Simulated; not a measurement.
# GeSe2 monolayer (2H): optical mode 5 A2'' against strain, fitted and tested on a withheld row

System: GeSe2 monolayer (2H), 1 Ge and 2 Se in the cell.

Method: DFT PBE, scalar-relativistic, plane waves, PAW; PAW set soft_1. Settings shared by all rows: cutoff 420 eV, 15×15×1 k-mesh. The width is clamped, so the contraction across the strain that a free sheet shows is left out. These are harmonic frequencies at zero temperature: anharmonic shifts, linewidths and thermal expansion are left out. The starting cell was built on a prototype and not taken from a measurement. Only the zone centre was solved, so an instability at another wavevector cannot show here.

Optical modes are counted from below at rest and tracked from member to member by their patterns, and modes that stay within 0.3 cm⁻¹ of each other stand once; imaginary frequencies occur in the series; the cell is clamped and the atoms are relaxed; all runs use 15×15×1 k points and Methfessel-Paxton smearing of 0.2 eV.

Results; the value marked ? is withheld:

```
strain (%)  optical mode 5 A2'' (cm⁻¹)
        -3                           ?
        -2                      168.14
        -1                      170.65
         0                      172.12
         1                      172.80
         2                      172.78
         3                      172.16
         4                      171.11
         5                      169.91
```

**Question.** What optical mode 5 A2'' should the row at strain = -3 % hold? Fit a suitable law to the other rows.

**Law.** A mode that keeps its pattern shifts smoothly with strain, linearly at first; a cubic holds the slope and its change. In symbols, ω = c0 + c1 x + c2 x² + c3 x³, x in %, with optical mode 5 A2'' in cm⁻¹.

**Fit.** Least squares on 8 rows gives c0 = 172.146, c1 = 1.0536, c2 = -0.42543 and c3 = 0.024924.

```
strain (%)  computed      fit  computed − fit
        -2    168.14  168.138           0.002
        -1    170.65  170.642           0.008
         0    172.12  172.146          -0.026
         1    172.80  172.799           0.001
         2    172.78  172.751           0.029
         3    172.16  172.151           0.009
         4    171.11  171.149          -0.039
         5    169.91  169.894           0.016
```

At zero strain the mode shifts by 1.05 cm⁻¹, or 0.612 %, for each percent of strain.

**Prediction.** At strain = -3 % the law predicts 164.483 cm⁻¹. The computed value is 164.31 cm⁻¹, 0.173 below the prediction (0.1 % of it). The row lies beyond the fitted rows, so this is an extrapolation. The miss is 8.4 times the rms residual of the fit, 0.021.

So the prediction fails: the law follows the fitted rows but not this one.

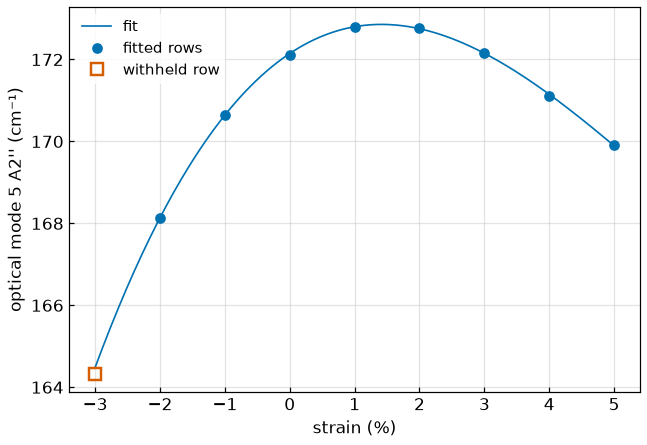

The rows, the fitted law and the withheld row.

Wall times in the study that this comes from, which may hold more runs than are used here (PBE, GeSe2, 3 atoms, k-mesh 15×15×1, cutoff 420 eV), all on 4 threads of Arm Neoverse V1, shared host:

| run | runs | wall time |
| --- | --- | --- |
| cell relaxation | 2 | 42 to 49 s each |
| DFPT phonons | 9 | 1.8 to 2.8 min each |
| relaxation of atoms | 8 | 60 to 69 s each |

[Logs are printed without paths, hosts, clocks, repeated set-up lines and the standing remarks that a program may print on its own settings, such as how far it seeks lower states.]

[Hosts, paths, dates, database ids (printed as entryN), source tags and the programs' standing remarks are cut or masked in the printed files.]
